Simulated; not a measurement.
**Geometry relaxation, with input and output: Ta (part 1 of 2)**

The run: geometry relaxation of Ta (P6/mmm, 3 atoms in the cell). Method and program: DFT, PBEsol, all-electron LAPW, scalar-relativistic, no spin polarisation.

It belongs to a series of runs on one base structure; here: omega relaxed under pressure, LAPW. Figures and captions count atoms from 1; the log counts them from 0 in places.

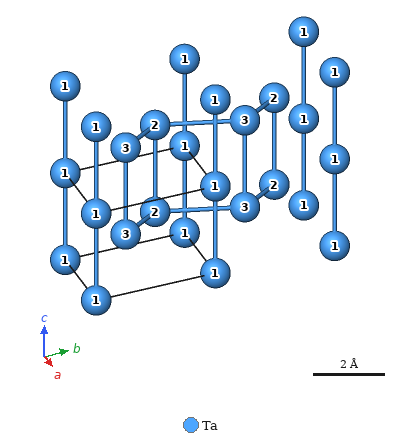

Figure 1. The starting structure (ball-and-stick view of the cell of the calculation, repeated 1 × 2 × 2, seen slightly off an axis; atoms are numbered from 1 in the order of the input). An atom can appear more than once, as a periodic image. Near neighbours in the periodic cell (some may lie outside the picture): Ta has 2 Ta at 2.54 Å; Ta has 5 Ta at 2.54 to 2.59 Å.

## The input
```yaml
crystal:
  lattice:
    - [4.4798203947, 0.0, 0.0]
    - [-2.2399101974, 3.8796382662, 0.0]
    - [0.0, 0.0, 2.5393266348]
  atoms:
    - { symbol: Ta, position: [0.0, 0.0, 0.0] }
    - { symbol: Ta, position: [0.3333333333, 0.6666666667, 0.5] }
    - { symbol: Ta, position: [0.6666666667, 0.3333333333, 0.5] }
kpoints:
  mp_grid: { grid: [8, 8, 12] }
scf:
  occupations: { method: fermi_dirac, width: 0.08 }
hamiltonian:
  xc: pbesol
  pseudopotentials: { kind: all_electron, lapw: { basis_error: 0.0005 } }
output:
  forces: true
  stress: true
  eigenvalues: true
relax:
  f_tol: 0.005
  max_steps: 12
  cell: { p_target: 58.0, stress_tol: 0.03 }
```

Hardware: 1 thread of Arm Neoverse V2, 24 GiB of memory available, shared host.

Command:
```bash
dft run input.yaml --threads 1 --pin off --max-ram 3584MiB --backend cpu --events-out ev --progress --plain --runs-dir out
```

## Log
```
The last accepted step is kept in [file] (removed where the run ends without a failure and the disk answers)
LAPW: plane waves up to 10.466 Å⁻¹, error target 5.0e-4 eV per atom; small_component_spin mean_spin; Ta in spheres of 1.232 Å, 45 of its electrons in bands, Dirac shells [] (how accurate: hamiltonian.pseudopotentials.lapw.basis_error, Limitations)
Engine: dft, aarch64-unknown-linux-gnu
Pseudopotentials: kind: all_electron
Pseudopotential: Ta, LAPW, valence charge 45, lapw/all_electron/scalar/gaussian/Ta, Koelling and Harmon's equation, gaussian nucleus
Functional definition: PBEsol
  exchange = pbesol_x
  correlation = pbesol_c
Crystal: 3 atoms, lattice volume = 44.134 Å³
Basis set: ecut = 417.2955886780881 eV, 879 PW (Γ), exchange–correlation at level 2
Bands: 81, of which v1, the nominal top of the filled ones, is band 68 counted from 1 (67 counted from 0)
Symmetry: 24 space group operations
Space group: P6/mmm (ITA 191), of the structure as read, at distance tolerance 3.5e-5 Å
k-points: 70 of 768
Non-local potential: Ta, projectors of the file, none
Initial density: superposition of atomic densities (chi_scale 0.1, normalization cell)
Initial wavefunctions: plane waves of lowest kinetic energy (no species holds an atomic orbital)
Functional: x = pbesol(κ = 0.804, μ = 0.12345679012345678), c = pbesol(β = 0.046)
iter 1 solved again at ethr=2.59e-4 eV; its pass at ethr=1.00e-1 eV (dr2=3.49e-1 eV) is discarded
SCF iter   1: F=—  HF=-1273328.394188 eV  |F-HF|=—  |Δ(HF+E_count)|=         —  Δρ=3.39e-2  dr2=3.50e-1  ethr=2.59e-4  ⟨swp⟩=2.9  Hψ=34970  notcnv=0
preconditioner: auto → Kerker (q_TF=auto, 3.287 Å⁻¹)  [metal: Δε(μ)=0.002 eV  Ē_g=25.449 eV  σ=0.080 eV  W_gap=0.01  n_scr=32 (ndim 8)  ℏωp=48.4 eV  f_vac=0.000  D(μ)=1.64/eV (n_scr^D=8)]
SCF iter   2: F=—  HF=-1273328.051800 eV  |F-HF|=—  |Δ(HF+E_count)|=   3.42e-1  Δρ=1.92e-2  dr2=1.20e-1  ethr=2.59e-4  ⟨swp⟩=2.0  Hψ=17677  notcnv=0
SCF iter   3: F=—  HF=-1273327.997239 eV  |F-HF|=—  |Δ(HF+E_count)|=   5.46e-2  Δρ=1.40e-2  dr2=6.97e-2  ethr=8.91e-5  ⟨swp⟩=2.0  Hψ=16879  notcnv=0
SCF iter   4: F=—  HF=-1273327.975649 eV  |F-HF|=—  |Δ(HF+E_count)|=         —  Δρ=6.20e-3  dr2=1.59e-2  ethr=5.16e-5  ⟨swp⟩=2.0  Hψ=16752  notcnv=0
the basis was enlarged: its passes take 860.4 KiB over the memory plan, 1 of 1 planned eigensolver slots
iter 5 solved again at ethr=5.13e-7 eV; its pass at ethr=1.18e-5 eV (dr2=6.92e-4 eV) is discarded
SCF iter   5: F=—  HF=-1273327.975764 eV  |F-HF|=—  |Δ(HF+E_count)|=   1.15e-4  Δρ=1.31e-3  dr2=6.92e-4  ethr=5.13e-7  ⟨swp⟩=2.0  Hψ=28507  notcnv=0
SCF iter   6: F=—  HF=-1273327.976033 eV  |F-HF|=—  |Δ(HF+E_count)|=   2.69e-4  Δρ=9.39e-4  dr2=7.94e-4  ethr=5.13e-7  ⟨swp⟩=2.0  Hψ=16878  notcnv=0
SCF iter   7: F=—  HF=-1273327.975603 eV  |F-HF|=—  |Δ(HF+E_count)|=   4.30e-4  Δρ=4.54e-4  dr2=1.14e-4  ethr=5.13e-7  ⟨swp⟩=2.0  Hψ=16878  notcnv=0
SCF iter   8: F=—  HF=-1273327.975578 eV  |F-HF|=—  |Δ(HF+E_count)|=   2.51e-5  Δρ=9.95e-5  dr2=5.96e-6  ethr=8.47e-8  ⟨swp⟩=2.0  Hψ=16878  notcnv=0
SCF iter   9: F=—  HF=-1273327.975574 eV  |F-HF|=—  |Δ(HF+E_count)|=   3.77e-6  Δρ=3.14e-5  dr2=4.52e-7  ethr=4.42e-9  ⟨swp⟩=2.0  Hψ=16878  notcnv=0
SCF iter  10: F=-1273327.975574 eV  HF=-1273327.975574 eV  |F-HF|=2.75e-8  |Δ(HF+E_count)|=   1.18e-7  Δρ=1.11e-5  dr2=5.08e-8  ethr=3.35e-10  ⟨swp⟩=2.0  Hψ=16879  notcnv=0
SCF 1 converged in 10 iterations: F = -1273327.975574 eV  dr2 = 5.08e-8
relax step   1: F+E_penalty+E_count = -1273327.97557435 eV  Δ(F+E_penalty+E_count) = +0.000e0 eV  max|allowed force component| = 2.159e-16 eV/Å  Δτ_max = 0.0000 Å  P = +57.201 GPa  Ω = 44.134 Å³  (10 SCF iters, accepted)
Crystal: 3 atoms, lattice volume = 43.830 Å³
Basis set: ecut = 419.22354573252227 eV, 879 PW (Γ), exchange–correlation at level 2
Initial density: handed on by an earlier stage of this run
Initial wavefunctions: those handed on with the density
iter 1 solved again at ethr=4.79e-9 eV; its pass at ethr=1.00e-1 eV (dr2=6.47e-6 eV) is discarded
SCF iter   1: F=—  HF=-1273327.864392 eV  |F-HF|=—  |Δ(HF+E_count)|=         —  Δρ=2.46e-4  dr2=1.94e-5  ethr=4.79e-9  ⟨swp⟩=5.0  Hψ=30780  notcnv=0
preconditioner: auto → Kerker (q_TF=auto, 3.291 Å⁻¹)  [metal: Δε(μ)=0.020 eV  Ē_g=26.201 eV  σ=0.080 eV  W_gap=0.06  n_scr=32 (ndim 8)  ℏωp=48.6 eV  f_vac=0.000  D(μ)=1.73/eV (n_scr^D=8)]
SCF iter   2: F=—  HF=-1273327.864381 eV  |F-HF|=—  |Δ(HF+E_count)|=   1.18e-5  Δρ=1.63e-4  dr2=9.05e-6  ethr=4.79e-9  ⟨swp⟩=2.0  Hψ=16878  notcnv=0
SCF iter   3: F=—  HF=-1273327.864377 eV  |F-HF|=—  |Δ(HF+E_count)|=   3.87e-6  Δρ=9.56e-5  dr2=3.49e-6  ethr=4.79e-9  ⟨swp⟩=2.0  Hψ=16878  notcnv=0
SCF iter   4: F=—  HF=-1273327.864376 eV  |F-HF|=—  |Δ(HF+E_count)|=   1.23e-6  Δρ=4.53e-5  dr2=9.15e-7  ethr=2.59e-9  ⟨swp⟩=2.0  Hψ=16878  notcnv=0
SCF iter   5: F=—  HF=-1273327.864376 eV  |F-HF|=—  |Δ(HF+E_count)|=   7.31e-8  Δρ=1.39e-5  dr2=9.76e-8  ethr=6.77e-10  ⟨swp⟩=2.0  Hψ=16878  notcnv=0
SCF iter   6: F=—  HF=-1273327.864376 eV  |F-HF|=—  |Δ(HF+E_count)|=   4.98e-8  Δρ=7.95e-6  dr2=4.09e-8  ethr=7.23e-11  ⟨swp⟩=2.0  Hψ=16878  notcnv=0
SCF iter   7: F=-1273327.864376 eV  HF=-1273327.864376 eV  |F-HF|=0.00e0  |Δ(HF+E_count)|=   3.68e-8  Δρ=4.69e-6  dr2=5.49e-9  ethr=3.03e-11  ⟨swp⟩=2.0  Hψ=16878  notcnv=0
SCF 2 converged in 7 iterations: F = -1273327.864376 eV  dr2 = 5.49e-9
relax step   2: F+E_penalty+E_count = -1273327.86437551 eV  Δ(F+E_penalty+E_count) = +1.112e-1 eV  max|allowed force component| = 1.234e-16 eV/Å  Δτ_max = 0.0000 Å  P = +59.972 GPa  Ω = 43.830 Å³  (7 SCF iters, rejected (line search))
Crystal: 3 atoms, lattice volume = 44.046 Å³
Basis set: ecut = 417.8482006627041 eV, 879 PW (Γ), exchange–correlation at level 2
iter 1 solved again at ethr=2.73e-9 eV; its pass at ethr=1.00e-1 eV (dr2=3.69e-6 eV) is discarded
SCF iter   1: F=—  HF=-1273327.944125 eV  |F-HF|=—  |Δ(HF+E_count)|=         —  Δρ=1.89e-4  dr2=1.17e-5  ethr=2.73e-9  ⟨swp⟩=5.1  Hψ=30826  notcnv=0
preconditioner: auto → Kerker (q_TF=auto, 3.288 Å⁻¹)  [metal: Δε(μ)=0.016 eV  Ē_g=26.173 eV  σ=0.080 eV  W_gap=0.05  n_scr=32 (ndim 8)  ℏωp=48.5 eV  f_vac=0.000  D(μ)=1.74/eV (n_scr^D=8)]
SCF iter   2: F=—  HF=-1273327.944119 eV  |F-HF|=—  |Δ(HF+E_count)|=   6.74e-6  Δρ=1.24e-4  dr2=5.31e-6  ethr=2.73e-9  ⟨swp⟩=2.0  Hψ=16878  notcnv=0
SCF iter   3: F=—  HF=-1273327.944116 eV  |F-HF|=—  |Δ(HF+E_count)|=   2.06e-6  Δρ=7.24e-5  dr2=2.03e-6  ethr=2.73e-9  ⟨swp⟩=2.0  Hψ=16878  notcnv=0
SCF iter   4: F=—  HF=-1273327.944116 eV  |F-HF|=—  |Δ(HF+E_count)|=   7.46e-7  Δρ=3.30e-5  dr2=4.90e-7  ethr=1.50e-9  ⟨swp⟩=2.0  Hψ=16878  notcnv=0
SCF iter   5: F=—  HF=-1273327.944116 eV  |F-HF|=—  |Δ(HF+E_count)|=   4.10e-8  Δρ=1.00e-5  dr2=5.16e-8  ethr=3.63e-10  ⟨swp⟩=2.0  Hψ=16878  notcnv=0
SCF iter   6: F=-1273327.944116 eV  HF=-1273327.944116 eV  |F-HF|=8.17e-8  |Δ(HF+E_count)|=   2.89e-8  Δρ=5.95e-6  dr2=2.29e-8  ethr=3.82e-11  ⟨swp⟩=2.0  Hψ=16878  notcnv=0
SCF 3 converged in 6 iterations: F = -1273327.944116 eV  dr2 = 2.29e-8
relax step   3: F+E_penalty+E_count = -1273327.94411567 eV  Δ(F+E_penalty+E_count) = +3.146e-2 eV  max|allowed force component| = 1.665e-16 eV/Å  Δτ_max = 0.0000 Å  P = +57.992 GPa  Ω = 44.046 Å³  (6 SCF iters, accepted)
Crystal: 3 atoms, lattice volume = 44.045 Å³
Basis set: ecut = 417.85454157682307 eV, 879 PW (Γ), exchange–correlation at level 2
iter 1 solved again at ethr=5.37e-11 eV; its pass at ethr=1.00e-1 eV (dr2=7.25e-8 eV) is discarded
SCF iter   1: F=—  HF=-1273327.943755 eV  |F-HF|=—  |Δ(HF+E_count)|=         —  Δρ=2.01e-5  dr2=2.03e-7  ethr=5.37e-11  ⟨swp⟩=4.8  Hψ=30724  notcnv=0
preconditioner: auto → Kerker (q_TF=auto, 3.288 Å⁻¹)  [metal: Δε(μ)=0.016 eV  Ē_g=26.172 eV  σ=0.080 eV  W_gap=0.05  n_scr=32 (ndim 8)  ℏωp=48.5 eV  f_vac=0.000  D(μ)=1.74/eV (n_scr^D=8)]
SCF iter   2: F=-1273327.943754 eV  HF=-1273327.943755 eV  |F-HF|=7.68e-8  |Δ(HF+E_count)|=   2.33e-7  Δρ=1.24e-5  dr2=8.01e-8  ethr=5.37e-11  ⟨swp⟩=2.1  Hψ=16882  notcnv=0
SCF 4 converged in 2 iterations: F = -1273327.943754 eV  dr2 = 8.01e-8
relax step   4: F+E_penalty+E_count = -1273327.94375443 eV  Δ(F+E_penalty+E_count) = +3.612e-4 eV  max|allowed force component| = 3.639e-16 eV/Å  Δτ_max = 0.0000 Å  P = +58.002 GPa  Ω = 44.045 Å³  (2 SCF iters, accepted)
Basis set: ecut = 417.852893900416 eV, 879 PW (Γ), exchange–correlation at level 2
iter 1 solved again at ethr=2.00e-10 eV; its pass at ethr=1.00e-1 eV (dr2=2.70e-7 eV) is discarded
SCF iter   1: F=—  HF=-1273327.943850 eV  |F-HF|=—  |Δ(HF+E_count)|=         —  Δρ=3.28e-5  dr2=5.15e-7  ethr=2.00e-10  ⟨swp⟩=4.2  Hψ=29761  notcnv=0
SCF iter   2: F=—  HF=-1273327.943849 eV  |F-HF|=—  |Δ(HF+E_count)|=   3.04e-7  Δρ=2.10e-5  dr2=2.18e-7  ethr=2.00e-10  ⟨swp⟩=2.0  Hψ=16878  notcnv=0
SCF iter   3: F=—  HF=-1273327.943849 eV  |F-HF|=—  |Δ(HF+E_count)|=   5.24e-8  Δρ=8.51e-6  dr2=5.78e-8  ethr=1.62e-10  ⟨swp⟩=2.1  Hψ=16882  notcnv=0
SCF iter   4: F=-1273327.943849 eV  HF=-1273327.943849 eV  |F-HF|=4.42e-9  |Δ(HF+E_count)|=   3.68e-8  Δρ=3.96e-6  dr2=8.02e-9  ethr=4.28e-11  ⟨swp⟩=2.0  Hψ=16878  notcnv=0
SCF 5 converged in 4 iterations: F = -1273327.943849 eV  dr2 = 8.02e-9
relax step   5: F+E_penalty+E_count = -1273327.94384920 eV  Δ(F+E_penalty+E_count) = -9.477e-5 eV  max|allowed force component| = 2.005e-16 eV/Å  Δτ_max = 0.0000 Å  P = +58.001 GPa  Ω = 44.045 Å³  (4 SCF iters, accepted)
iter 1 solved again at ethr=7.09e-12 eV; its pass at ethr=1.00e-1 eV (dr2=9.57e-9 eV) is discarded
SCF iter   1: F=—  HF=-1273327.943849 eV  |F-HF|=—  |Δ(HF+E_count)|=         —  Δρ=3.77e-6  dr2=7.28e-9  ethr=3.34e-11 (applied; sched 7.09e-12)  ⟨swp⟩=6.5  Hψ=29505  notcnv=0
SCF iter   2: F=-1273327.943849 eV  HF=-1273327.943849 eV  |F-HF|=1.63e-9  |Δ(HF+E_count)|=   1.56e-7  Δρ=2.69e-6  dr2=3.93e-9  ethr=2.70e-11 (applied; sched 5.39e-12)  ⟨swp⟩=2.0  Hψ=16878  notcnv=0
SCF 6 converged in 2 iterations: F = -1273327.943849 eV  dr2 = 3.93e-9
relax step   6: F+E_penalty+E_count = -1273327.94384916 eV  Δ(F+E_penalty+E_count) = +4.051e-8 eV  max|allowed force component| = 1.511e-16 eV/Å  Δτ_max = 0.0000 Å  P = +58.001 GPa  Ω = 44.045 Å³  stress off target by 7.58e-3 GPa  SCF on the basis re-selected at this cell (its energy is not comparable with the rows above)  (2 SCF iters)
```

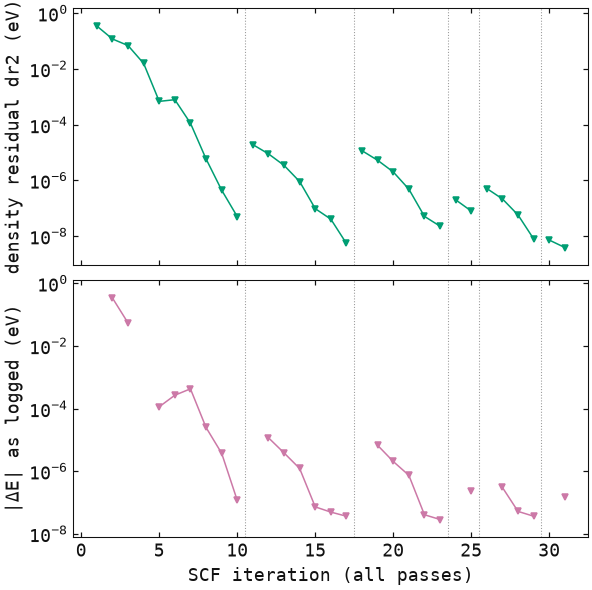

Figure 2. Convergence of the self-consistent field: density residual dr2 and size of the energy change against the SCF iteration. The dotted lines part the SCF passes of the relaxation: geometry steps, rejected trials and re-solves on a re-selected basis. The 6 passes take 2 to 10 iterations each, 31 in all.

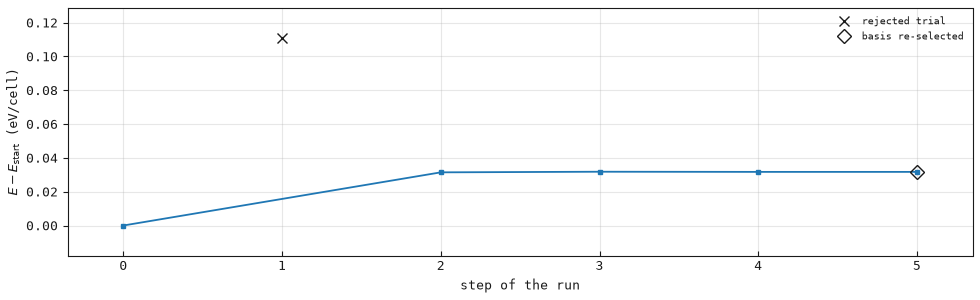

Figure 3. Progress of the relaxation, step by step (the first geometry is step 0 here and step 1 in the log). After 4 geometry steps the energy has risen by 31.7 meV per cell of the calculation. All forces vanish by symmetry, so only the cell relaxes. The pressure goes from 57.20 to 58.00 GPa. The line search rejected the trial step at point 1 (counted from 0) and went back. No atom moves by more than 0.005 Å relative to the cell. A last SCF at the same geometry on a re-selected plane-wave basis shifts the energy by next to nothing (0.0 meV per cell of the calculation).

Cost: the run behind this (3 atoms in its input) took 8.1 min of wall time on one thread of Arm Neoverse V2. The machine was shared, so the time is rough. The program was a development build.
